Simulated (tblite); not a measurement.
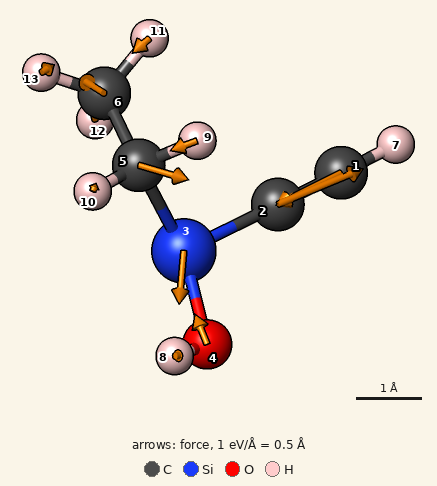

Starting geometry of C4H7OSi (multiplicity 2) with the computed forces as orange arrows. A ball-and-stick model, seen at a tilt.

Computed with GFN2-xTB geometry optimisation, gas phase in tblite 0.8.0. 

Is this structure relaxed? If not, where do the atoms go?

It isn't relaxed: the largest force vector, on C2, is 3.18 eV/Å. The final displacements have little in common with the starting forces (cosine between the two patterns 0.15). H8 moves most after the best rigid fit: 1.08 Å. By element the largest moves are H 1.08 Å, C 0.26 Å, O 0.10 Å, Si 0.05 Å. Some distances before and after: Si3–O4 1.701 → 1.632 Å, C6–H12 1.131 → 1.088 Å, C5–C6 1.493 → 1.522 Å, C2–Si3 1.813 → 1.842 Å. Among the angles between lasting bonds that change: C1–C2–Si3 179.3° → 171.2°, Si3–O4–H8 116.6° → 122.8°, Si3–C5–H9 103.5° → 108.7°. Among other motions, groups turn about Si3–O4 by about 100°, C5–C6 by about 50°. After 87 geometry steps the energy has fallen by 0.519 eV.

Cost: the GFN2-xTB geometry optimisation behind this (13 atoms in its input) took 0.38 s (wall time) on one thread of Arm Neoverse V2, with a peak memory of 0.18 GiB. The host was shared with other jobs, which can slow a run.
